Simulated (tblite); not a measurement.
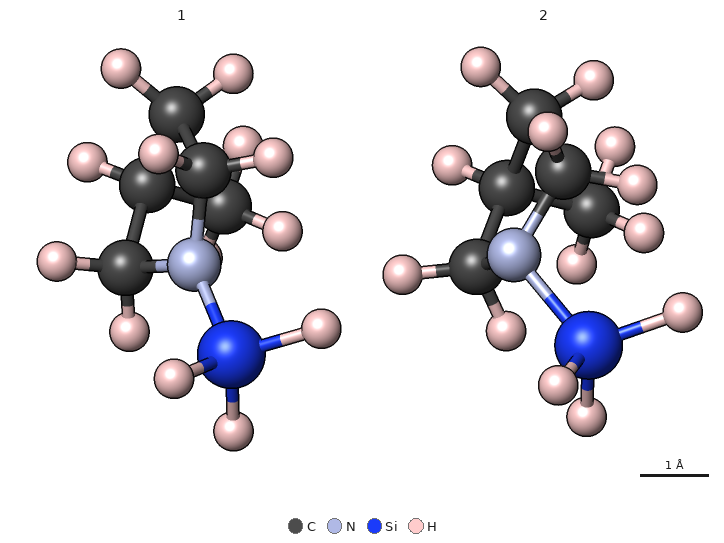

Two geometries of C5H13NSi, drawn at one scale. One is the start of a relaxation, the other its converged end. Style: ball-and-stick. Shown from a free direction.

The calculation used tblite 0.8.0, GFN2-xTB geometry optimisation, gas phase. 

Q: Which one is relaxed?

A: Structure 1 is the relaxed one. The atom that moves furthest after the best rigid fit is the N atom (0.72 Å). By element the largest moves are N 0.72 Å, H 0.60 Å, C 0.26 Å, Si 0.22 Å. Near-neighbour distances that change, for instance: N–Si 1.778 → 1.709 Å, C–C 1.489 → 1.541 Å, C–H 1.121 → 1.088 Å, C–C 1.506 → 1.532 Å. Among the angles between lasting bonds that change: C–N–Si 109.0° → 124.6°, Si–N–C 111.2° → 125.6°, N–Si–H 108.4° → 115.3°. Groups turn about C–C by about 30°. The energy falls by 85.8 kJ/mol in 99 geometry steps.

Timing: the GFN2-xTB geometry optimisation behind this (20 atoms in its input) took 0.55 s of wall time on one thread of Arm Neoverse V2, with a peak memory of 0.18 GiB. The host was shared, so the time is rough.
